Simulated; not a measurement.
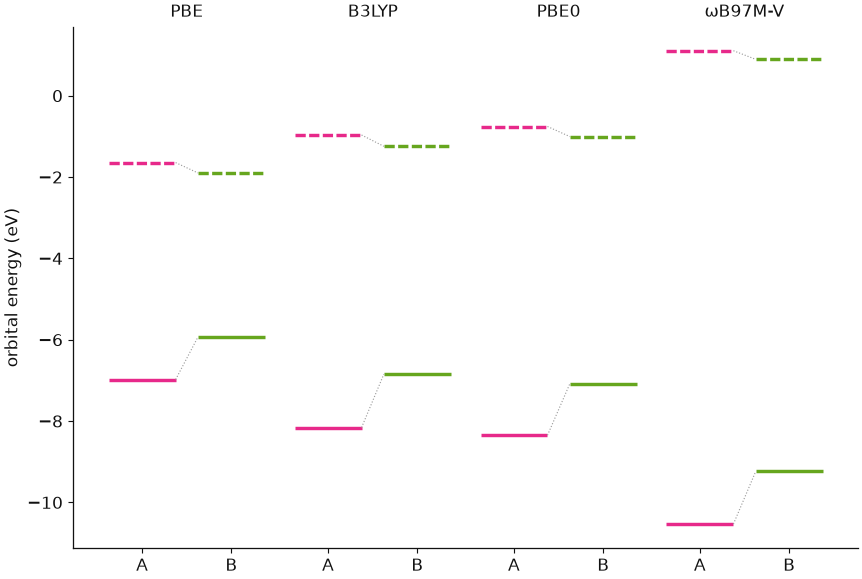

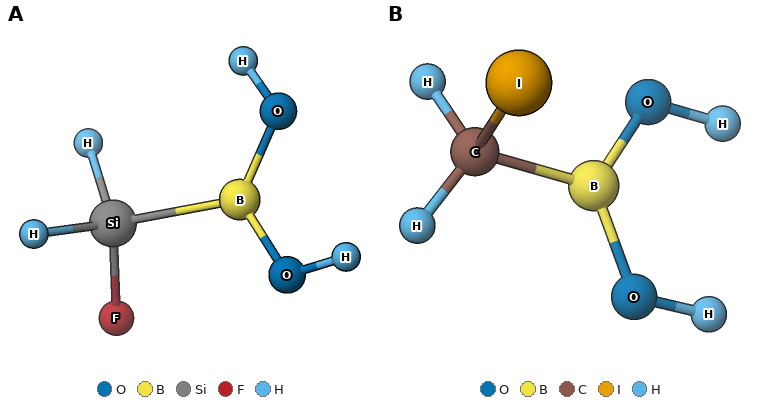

One change: A, BSiH₄O₂F (SMILES OB(O)[SiH2]F), becomes B, CH₄BIO₂ (SMILES OB(O)CI). SiH₂F (bound through Si) on B is replaced by CH₂I (bound through C). HOMO (solid) and LUMO (dashed) computed in def2-TZVPP at PBE0-D4/def2-TZVP geometries, both minima by their frequencies, gas phase. Empty levels above zero depend strongly on the basis.

> What does the change do to HOMO and LUMO?

PBE: the HOMO rises by 1.05 eV, the LUMO falls by 0.25 eV, and the separation goes from 5.33 to 4.03 eV. B3LYP: the HOMO rises by 1.31 eV, the LUMO falls by 0.28 eV, and the separation goes from 7.19 to 5.60 eV. PBE0: the HOMO rises by 1.26 eV, the LUMO falls by 0.25 eV, and the separation goes from 7.59 to 6.08 eV. ωB97M-V: the HOMO rises by 1.29 eV, the LUMO falls by 0.21 eV, and the separation goes from 11.64 to 10.13 eV.

> Do the functionals agree on the effect?

They agree on the direction for both levels; the HOMO shift lies between 1.05 and 1.31 eV and the LUMO shift between −0.28 and −0.21 eV, while the separations themselves differ by up to 6.3 eV between functionals.

Note: core potentials past krypton; spin-orbit coupling is left out, and with I it can shift these values; one conformer of each flexible molecule.
